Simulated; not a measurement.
# K on the Mo(100) surface

K atoms on one face of a Mo(100) slab of four planes, one for every four atoms of the outermost plane. The atoms were relaxed with PBE. Deeper planes are drawn paler.

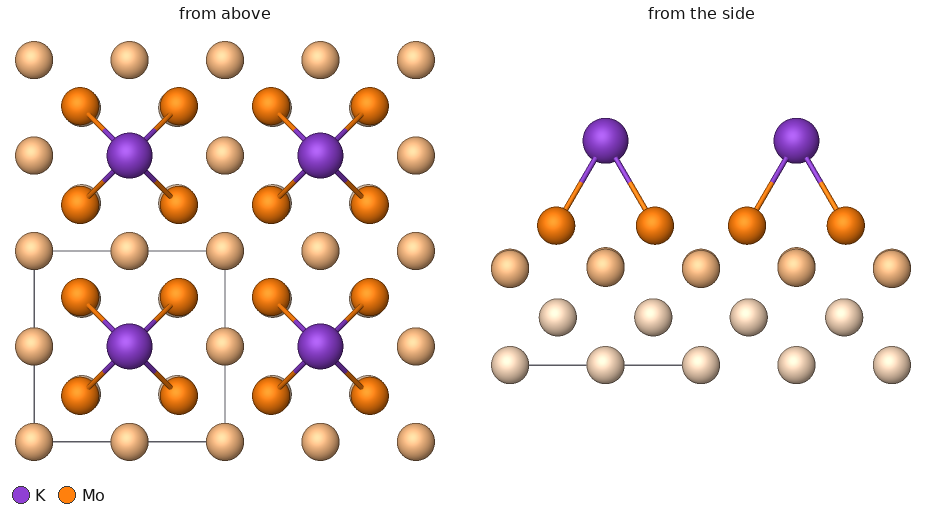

Each K sits in a hollow between four atoms, 2.80 Å above the outermost plane of Mo, with K–Mo distances of 3.63 Å. Whether another site would be lower in energy isn't told by this run.

Measured cost: 4.8 min on 4 threads of Arm Neoverse V1, shared host (relaxation of atoms and DOS, PBE, KMo16, 17 atoms, k-mesh 6×6×1, cutoff 420 eV).
